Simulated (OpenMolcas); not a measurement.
# BHCl2 (SMILES [H]B(Cl)Cl): a chain of runs

Wanted: a single-point energy (UHF/STO-3G), then a single-point energy (CASSCF(2,2)/STO-3G), then a single-point energy (CASPT2(2,2)/STO-3G), then the energy (SC-NEVPT2(2,2)/STO-3G), then the energy (MRCI(2,2)/STO-3G) of BHCl2. 

The results are computed with OpenMolcas 26.06.

3 further runs of the same task are left out: 1 that didn't finish, 2 set aside as unsound or not needed.

**1. Starting point**

BHCl2 has 4 atoms, charge 0, and is taken as a singlet. As SMILES, `[H]B(Cl)Cl`. The B1–Cl2 distance was set to 2.551 Å, away from the relaxed value.

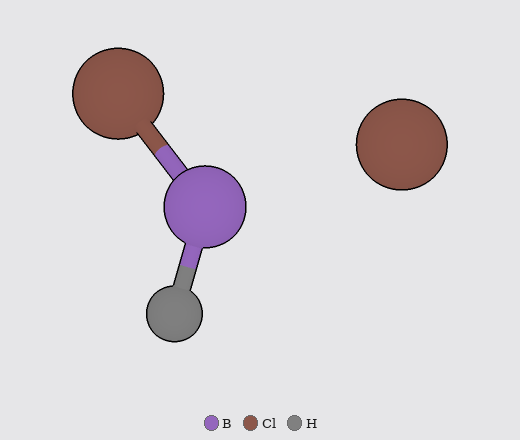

Viewed from a chosen angle; boron purple, chlorine brown, hydrogen grey.

**2. A single-point energy at UHF/STO-3G (run 1)**

step1.inp reads:

```
* BCl2H Hartree-Fock
&GATEWAY
BasLib=$CurrDir
Coord
4
angstrom
B       -0.917560      -0.095646      -0.004550
Cl       1.633390      -0.145760       0.012580
Cl      -1.743830       1.392024      -0.023200
H       -1.522870      -1.100506      -0.001960
Basis=STO-3G
Group=NoSym
&SEWARD
&SCF
UHF
Scramble=0.25
PrOrbitals=1 1
```

The basis set STO-3G is read from a file made from the Basis Set Exchange's data (not shown).

Command:

```sh
export MOLCAS_MEM=1860
pymolcas step1.inp > step1.log
```

Output:

```text
--- Start Module: gateway ---
[...]
--- Stop Module: gateway /rc=_RC_ALL_IS_WELL_ ---
--- Start Module: seward ---
[...]
      Basis functions           24
--- Stop Module: seward /rc=_RC_ALL_IS_WELL_ ---
--- Start Module: scf ---
[...]
       Convergence after  28 Iterations
[...]
::    Total SCF energy                               -934.0527016115
[...]
      Total spin, S                                     0.3433446410
[...]
      Total electronic charge=   40.000000
      Total            charge=   -0.000000
[...]
      Dipole Moment (debye):
      Origin of the operator (angstrom)=   -0.1891    0.5054   -0.0052
                   X= -1.9519E+00               Y= -8.4657E-01               Z= -3.8408E-03           Total=  2.1276E+00
      Quadrupole Moment (debye*angstrom):
[...]
--- Stop Module: scf /rc=_RC_ALL_IS_WELL_ ---
[...]
```

Wall time 2.1 s (1 thread of Arm Neoverse V1, shared host); peak memory 0.37 GiB.

**3. The energy at CASSCF(2,2)/STO-3G (run 2)**

step2.input reads:

```
>>> EXPORT MOLCAS_PRINT=2

&GATEWAY
  BasLib=$CurrDir
  Coord
  4
  angstrom
  B       -0.917560      -0.095646      -0.004550
  Cl       1.633390      -0.145760       0.012580
  Cl      -1.743830       1.392024      -0.023200
  H       -1.522870      -1.100506      -0.001960
  Basis=STO-3G
  Group=NoSym

&SEWARD

&RASSCF
  FileOrb=$CurrDir/step1.UnaOrb
  Spin=1
  Nactel=2 0 0
  Inactive=19
  Ras2=2
  OrbListing=Nothing
```

The basis set STO-3G is read from a file made from the Basis Set Exchange's data (not shown).

Command:

```sh
export MOLCAS_MEM=1860
pymolcas step2.input > step2.log
```

Output:

```text
--- Start Module: gateway ---
[...]
--- Stop Module: gateway /rc=_RC_ALL_IS_WELL_ ---
--- Start Module: seward ---
[...]
      Basis functions           24
--- Stop Module: seward /rc=_RC_ALL_IS_WELL_ ---
--- Start Module: rasscf ---
[...]
      Number of active orbitals                  2
[...]
      Spin quantum number                      0.0
[...]
      Active orbitals                            2
[...]
      Number of CSFs                             3
[...]
      Number of root(s) required                 1
[...]
      Convergence after  8 iterations
[...]
      printout of CI-coefficients larger than  0.05 for root  1
      energy=    -934.085060
      conf/sym  11     Coeff  Weight
             1  20   0.95882 0.91934
             3  02  -0.28401 0.08066
      Natural orbitals and occupation numbers for root  1
      sym 1:   1.838679   0.161321
      ************************************************************************************************************************
      *                                                    Final results                                                     *
[...]
::    RASSCF root number  1 Total energy:   -934.08506031
[...]
      Total electronic charge=   40.000000
      Total            charge=   -0.000000
[...]
      Dipole Moment (debye):
      Origin of the operator (angstrom)=   -0.1891    0.5054   -0.0052
                   X= -1.7844E+00               Y= -8.7077E-01               Z= -2.3464E-03           Total=  1.9855E+00
      Quadrupole Moment (debye*angstrom):
[...]
--- Stop Module: rasscf /rc=_RC_ALL_IS_WELL_ ---
[...]
```

Wall time 1.7 s (1 thread of Arm Neoverse V1, shared host); peak memory 0.37 GiB.

**4. The energy at CASPT2(2,2)/STO-3G (run 3)**

step3.input reads:

```
>>> EXPORT MOLCAS_PRINT=2

&gateway
 baslib = $CurrDir
 coord
 4
 angstrom
 B       -0.917560      -0.095646      -0.004550
 Cl       1.633390      -0.145760       0.012580
 Cl      -1.743830       1.392024      -0.023200
 H       -1.522870      -1.100506      -0.001960
 basis = STO-3G
 group = NoSym

&seward

&rasscf
 fileorb = $CurrDir/step2.RasOrb
 spin = 1
 nactel = 2 0 0
 inactive = 19
 ras2 = 2
 orblisting = Nothing

&caspt2
 imaginary = 0.1
 frozen = 11
```

The basis set STO-3G is read from a file made from the Basis Set Exchange's data (not shown).

Command:

```sh
export MOLCAS_MEM=1860
pymolcas step3.input > step3.log
```

Output:

```text
--- Start Module: gateway ---
[...]
--- Stop Module: gateway /rc=_RC_ALL_IS_WELL_ ---
[...]
      Basis functions           24
[...]
--- Start Module: rasscf ---
[...]
      Number of active orbitals                  2
[...]
      Spin quantum number                      0.0
[...]
      Active orbitals                            2
[...]
      Number of CSFs                             3
[...]
      Number of root(s) required                 1
[...]
      Convergence after  4 iterations
[...]
      printout of CI-coefficients larger than  0.05 for root  1
      energy=    -934.085060
      conf/sym  11     Coeff  Weight
             1  20   0.95882 0.91934
             3  02  -0.28401 0.08066
      Natural orbitals and occupation numbers for root  1
      sym 1:   1.838679   0.161321
      ************************************************************************************************************************
      *                                                    Final results                                                     *
[...]
::    RASSCF root number  1 Total energy:   -934.08506031
[...]
      Total electronic charge=   40.000000
      Total            charge=   -0.000000
[...]
      Dipole Moment (debye):
      Origin of the operator (angstrom)=   -0.1891    0.5054   -0.0052
                   X= -1.7844E+00               Y= -8.7074E-01               Z= -2.3394E-03           Total=  1.9855E+00
      Quadrupole Moment (debye*angstrom):
[...]
--- Stop Module: rasscf /rc=_RC_ALL_IS_WELL_ ---
--- Start Module: caspt2 ---
[...]
 ###    WARNING: User changed nr of frozen orbitals.                         ###
 ###############################################################################
[...]
      E2 (Variational):          -0.0389373871
      Total energy:            -934.1239977005
[...]
      Reference weight:           0.97962
[...]
::    CASPT2 Root  1     Total energy:   -934.12399770
[...]
--- Stop Module: caspt2 /rc=_RC_ALL_IS_WELL_ ---
[...]
```

Run time: 1.7 s. Hardware: 1 thread of Arm Neoverse V1, shared host; peak memory 0.37 GiB.

**5. A single-point energy at SC-NEVPT2(2,2)/STO-3G (run 4)**

step4.input reads:

```
&gateway
  baslib=$CurrDir
  coord
  4
  angstrom
  B       -0.917560      -0.095646      -0.004550
  Cl       1.633390      -0.145760       0.012580
  Cl      -1.743830       1.392024      -0.023200
  H       -1.522870      -1.100506      -0.001960
  basis=STO-3G
  group=NoSym

&seward

&rasscf
  fileorb=$CurrDir/step2.RasOrb
  spin=1
  nactel=2 0 0
  inactive=19
  ras2=2
  orblisting=Nothing

&caspt2
  sc-nevpt2
  frozen=11
```

The basis set STO-3G is read from a file made from the Basis Set Exchange's data (not shown).

Command:

```sh
export MOLCAS_MEM=1860
pymolcas step4.input > step4.log
```

Output:

```text
--- Start Module: gateway ---
[...]
--- Stop Module: gateway /rc=_RC_ALL_IS_WELL_ ---
[...]
      Basis functions           24
[...]
--- Start Module: rasscf ---
[...]
      Number of active orbitals                  2
[...]
      Spin quantum number                      0.0
[...]
      Active orbitals                            2
[...]
      Number of CSFs                             3
[...]
      Number of root(s) required                 1
[...]
      Convergence after  4 iterations
[...]
      printout of CI-coefficients larger than  0.05 for root  1
      energy=    -934.085060
      conf/sym  11     Coeff  Weight
             1  20   0.95882 0.91934
             3  02  -0.28401 0.08066
      Natural orbitals and occupation numbers for root  1
      sym 1:   1.838679   0.161321
      ************************************************************************************************************************
      *                                                    Final results                                                     *
[...]
::    RASSCF root number  1 Total energy:   -934.08506031
[...]
      Total electronic charge=   40.000000
      Total            charge=   -0.000000
[...]
      Dipole Moment (debye):
      Origin of the operator (angstrom)=   -0.1891    0.5054   -0.0052
                   X= -1.7844E+00               Y= -8.7074E-01               Z= -2.3394E-03           Total=  1.9855E+00
      Quadrupole Moment (debye*angstrom):
[...]
--- Stop Module: rasscf /rc=_RC_ALL_IS_WELL_ ---
--- Start Module: caspt2 ---
[...]
 ###    WARNING: User changed nr of frozen orbitals.                         ###
 ###############################################################################
[...]
      E2 (Variational):          -0.0389688836
[...]
      E2 (Variational):          -0.0389055082
      Total energy:            -934.1239658217
[...]
      Reference weight:           0.97935
[...]
::    SC-NEVPT2 Root  1     Total energy:   -934.12396582
[...]
--- Stop Module: caspt2 /rc=_RC_ALL_IS_WELL_ ---
[...]
```

Run time: 1.7 s. Hardware: 1 thread of Arm Neoverse V1, shared host; peak memory 0.37 GiB.

**6. A single-point energy at MRCI(2,2)/STO-3G (run 5)**

step5.input reads:

```
* BCl2H MRCI
>>> EXPORT MOLCAS_PRINT=2

&GATEWAY
  BASLIB=$CurrDir
  COORD
  4
  angstrom
  B       -0.917560      -0.095646      -0.004550
  Cl       1.633390      -0.145760       0.012580
  Cl      -1.743830       1.392024      -0.023200
  H       -1.522870      -1.100506      -0.001960
  BASIS=STO-3G
  GROUP=NoSym

&SEWARD

&RASSCF
  FILEORB=$CurrDir/step2.RasOrb
  SPIN=1
  NACTEL=2 0 0
  INACTIVE=19
  RAS2=2
  ORBLISTING=Nothing

&MOTRA
  LUMORB
  FROZEN=11

&GUGA
  ELECTRONS=18
  SPIN=1
  INACTIVE=8
  ACTIVE=2
  CIALL=1

&MRCI
  SDCI
```

The basis set STO-3G is read from a file made from the Basis Set Exchange's data (not shown).

Command:

```sh
export MOLCAS_MEM=1860
pymolcas step5.input > step5.log
```

Output:

```text
--- Start Module: gateway ---
[...]
--- Stop Module: gateway /rc=_RC_ALL_IS_WELL_ ---
[...]
      Basis functions           24
[...]
      Number of active orbitals                  2
[...]
      Spin quantum number                      0.0
[...]
      Active orbitals                            2
[...]
      Number of CSFs                             3
[...]
      Number of root(s) required                 1
[...]
      Convergence after  4 iterations
[...]
      printout of CI-coefficients larger than  0.05 for root  1
      energy=    -934.085060
      conf/sym  11     Coeff  Weight
             1  20   0.95882 0.91934
             3  02  -0.28401 0.08066
      Natural orbitals and occupation numbers for root  1
      sym 1:   1.838679   0.161321
      ************************************************************************************************************************
      *                                                    Final results                                                     *
[...]
::    RASSCF root number  1 Total energy:   -934.08506031
[...]
      Dipole Moment (debye):
      Origin of the operator (angstrom)=   -0.1891    0.5054   -0.0052
                   X= -1.7844E+00               Y= -8.7074E-01               Z= -2.3394E-03           Total=  1.9855E+00
      Quadrupole Moment (debye*angstrom):
[...]
      *** WARNING: Default frozen orbitals is overwritten by user input.
      *** Default values:  11
[...]
--- Start Module: guga ---
[...]
--- Stop Module: guga /rc=_RC_ALL_IS_WELL_ ---
--- Start Module: mrci ---
[...]
       (But an ACPF correction will be computed)
       USE THE DEFAULT ACPF G-VALUE GFAC=  0.11111111111111110
[...]
                      CI ENERGY:  -934.13558709
[...]
                ACPF CORRECTION:    -0.00202224
[...]
      Total electronic charge=   40.000000
      Total            charge=   -0.000000
[...]
     ACPF CORRECTION:     -0.00202224
[...]
  CI State   1     Total energy:   -934.13558709     QDav:     -0.00228646     QACPF:     -0.00202224
[...]
--- Stop Module: mrci /rc=_RC_ALL_IS_WELL_ ---
[...]
```

Wall time 1.9 s (1 thread of Arm Neoverse V1, shared host); peak memory 0.37 GiB.

**7. What came out**

```
                                                    quantity          value
                             run 1, UHF/STO-3G: total energy  -934.05270 Eh
                            run 1, UHF/STO-3G: dipole moment         2.13 D
                              run 1, UHF/STO-3G: HOMO energy       -9.16 eV
                              run 1, UHF/STO-3G: LUMO energy        2.85 eV
                            run 1, UHF/STO-3G: HOMO–LUMO gap       12.01 eV
                                     run 1, UHF/STO-3G: ⟨S²⟩          0.461
                     run 2, CASSCF(2,2)/STO-3G: total energy  -934.08506 Eh
   run 2, CASSCF(2,2)/STO-3G: dipole moment (CASSCF density)         1.99 D
                     run 3, CASPT2(2,2)/STO-3G: total energy  -934.12400 Eh
   run 3, CASPT2(2,2)/STO-3G: dipole moment (CASSCF density)         1.99 D
                  run 4, SC-NEVPT2(2,2)/STO-3G: total energy  -934.12397 Eh
run 4, SC-NEVPT2(2,2)/STO-3G: dipole moment (CASSCF density)         1.99 D
                       run 5, MRCI(2,2)/STO-3G: total energy  -934.13559 Eh
     run 5, MRCI(2,2)/STO-3G: dipole moment (CASSCF density)         1.99 D
```

**Reading.** ⟨S²⟩ (run 1, UHF/STO-3G) is 0.46 where a pure singlet has 0.00: the reference is spin-contaminated. Mulliken charges (run 3, CASPT2(2,2)/STO-3G) of the CASSCF density run from -0.19 on Cl2 to +0.35 on B1.
